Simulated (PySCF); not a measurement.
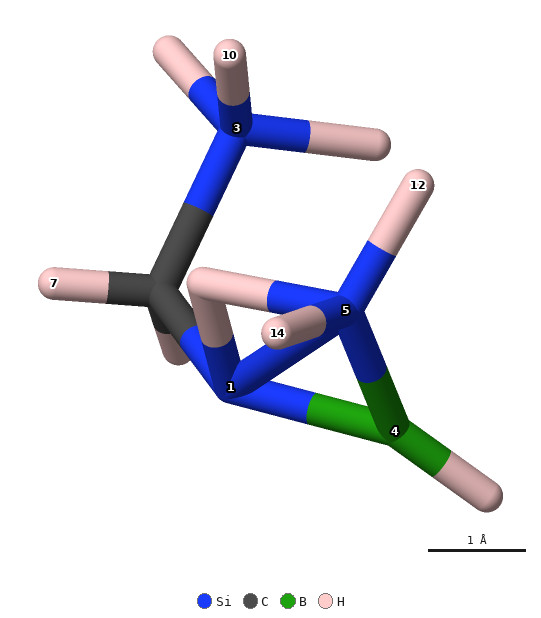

Fig. 1: The structure as given in the input (stick view, seen at an oblique angle; atoms are numbered from 1 in the order of the input). Bond lengths as drawn: B–H 1.20 Å, B–Si 1.87 to 1.96 Å, C–H 1.10 Å, C–Si 1.89 Å, H–Si 1.49 to 1.69 Å and Si–Si 2.47 Å.

## Excited-state calculation, with input and output: CH9BSi3

System: CH9BSi3.
Method: TDDFT CAM-B3LYP/def2-SVPD, vertical, gas phase, core orbitals frozen in the response (PySCF 2.14.0).

The geometry comes from this level: PBE0-D3(BJ)/def2-SVP.

**The input**
```
{"job": {"kind": "uv", "xc": "CAM-B3LYP", "basis": "def2-SVPD", "nstates": 6, "ntriplets": 2, "ip": true}, "charge": 0, "multiplicity": 1}
Si    -0.373251    -1.100376    -0.633311
C     -1.522290     0.394080    -0.702926
Si    -0.767148     1.939236     0.073731
B      1.413390    -1.454944    -1.038502
Si     1.499520    -1.562013     0.913354
H     -1.690847     0.585627    -1.777668
H     -2.500631     0.155904    -0.256364
H      0.424789     2.361301    -0.718431
H     -1.762571     3.057199     0.105982
H     -0.343193     1.646614     1.477139
H      2.171781    -1.582627    -1.956074
H      2.304236    -0.545961     1.667676
H     -0.143251    -1.182824     1.030942
H      1.283001    -2.725831     1.828857
```

The first line tells a small driver script what to run in PySCF; the rest is the geometry in Å.

Hardware: 1 CPU thread, shared host.

Launched with:
```bash
OMP_NUM_THREADS=1 python <driver script> task.json out
```

**What the program printed**
```
coarse grid: 12624 points
cycle   1  E = -936.2237730933  dE =  2.393e-01  |g| = 3.444e-01  |ddm| = 4.293e+00
cycle   2  E = -936.2350994392  dE = -1.133e-02  |g| = 2.986e-01  |ddm| = 1.284e+00
cycle   3  E = -936.2675613505  dE = -3.246e-02  |g| = 4.749e-02  |ddm| = 6.940e-01
cycle   4  E = -936.2684241257  dE = -8.628e-04  |g| = 2.894e-02  |ddm| = 1.602e-01
cycle   5  E = -936.2687109182  dE = -2.868e-04  |g| = 5.803e-03  |ddm| = 5.543e-02
cycle   6  E = -936.2687310835  dE = -2.017e-05  |g| = 2.188e-03  |ddm| = 2.061e-02
cycle   7  E = -936.2687361766  dE = -5.093e-06  |g| = 9.381e-04  |ddm| = 1.318e-02
final grid: 106544 points
cycle   8  E = -936.3932361161  dE = -1.265e-05  |g| = 1.853e-03  |ddm| = 5.708e-02
cycle   9  E = -936.3932356995  dE =  4.166e-07  |g| = 2.336e-03  |ddm| = 9.542e-03
cycle  10  E = -936.3932374948  dE = -1.795e-06  |g| = 1.367e-04  |ddm| = 3.442e-03
cycle  11  E = -936.3932375221  dE = -2.727e-08  |g| = 1.042e-04  |ddm| = 9.676e-04
cycle  12  E = -936.3932375294  dE = -7.333e-09  |g| = 3.303e-05  |ddm| = 3.469e-04
cycle  13  E = -936.3932375315  dE = -2.080e-09  |g| = 1.590e-05  |ddm| = 2.545e-04
cycle  14  E = -936.3932375318  dE = -2.667e-10  |g| = 4.117e-06  |ddm| = 1.052e-04
```

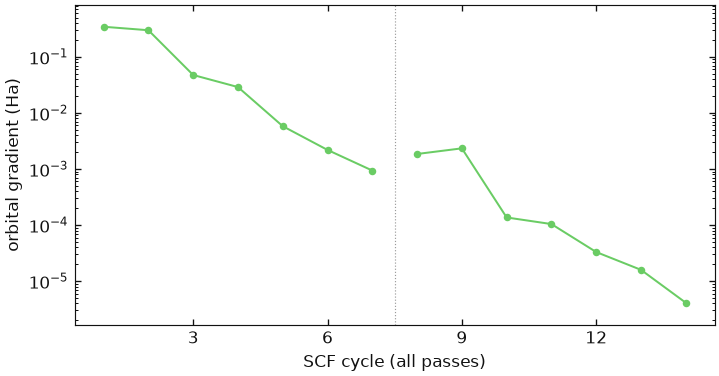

Fig. 2: Convergence of the self-consistent field: orbital gradient against the SCF cycle. The dotted line marks the change from a coarse to the final integration grid. The first 7 cycles use a coarse grid, the final grid takes over at cycle 8, and the field converges after 14 cycles in all.

```
converged SCF energy = -936.3932375318

Static polarisability (au): isotropic 121.802, principal 103.325 112.533 149.548

Singlet excitations
state   eV       nm        f      main configurations
  1   2.9960    413.8   0.03752   H->L 0.90
  2   4.0455    306.5   0.02463   H->L+1 0.85
  3   4.3454    285.3   0.02998   H-1->L 0.62, H->L+2 0.27
  4   4.8264    256.9   0.14066   H->L+2 0.51, H-1->L 0.18, H->L+3 0.08
  5   5.4304    228.3   0.02612   H->L+3 0.77
  6   5.6912    217.9   0.10183   H->L+4 0.66, H->L+5 0.16

Triplet excitations (Tamm-Dancoff, eV): 1.6969 3.4732
Vertical ionisation energy (delta-SCF) = 7.5253 eV
Vertical electron affinity (delta-SCF) = 0.3798 eV
```

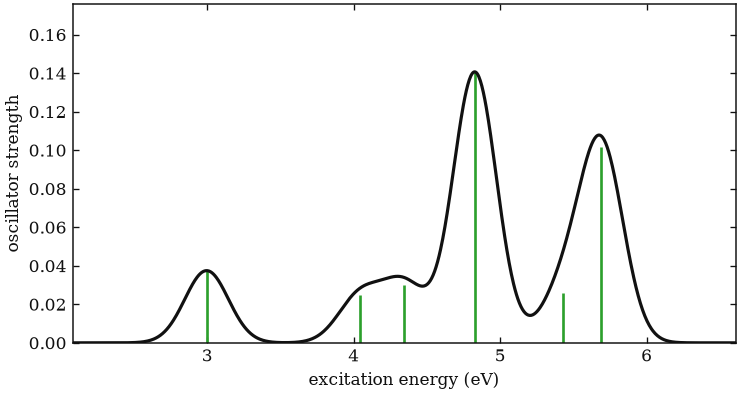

Fig. 3: Computed excitations as sticks (degenerate states added up, dark ones marked on the axis), with a Gaussian envelope of 0.35 eV full width at half maximum, scaled to the tallest. Of the 6 states the lowest lies at 3.00 eV (f = 0.038); the strongest line is at 4.83 eV, or 257 nm (f = 0.141).

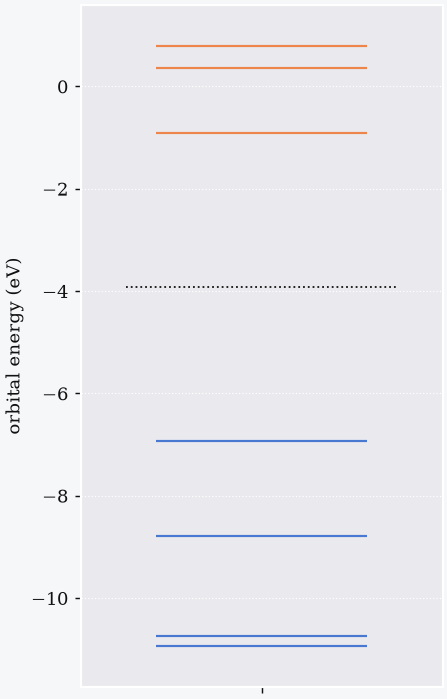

Fig. 4: Orbital energies near the frontier; the dotted line parts filled from empty levels, and levels within 0.02 eV of each other stand side by side. Highest filled −6.93 eV, lowest empty −0.90 eV, 6.03 eV apart.

**Key numbers**

```csv
quantity,value
outcome,converged
total energy,−936.393238 hartree
HOMO,−6.93 eV
LUMO,−0.90 eV
dipole moment,1.56 D
mean polarisability,121.80 a.u.
vertical ionisation energy,7.53 eV
vertical electron affinity,0.38 eV
lowest singlet excitation,3.00 eV
wall time,79 s
peak memory,1 GiB
```

Hardware: one thread of Arm Neoverse V1. The machine was shared with other jobs.
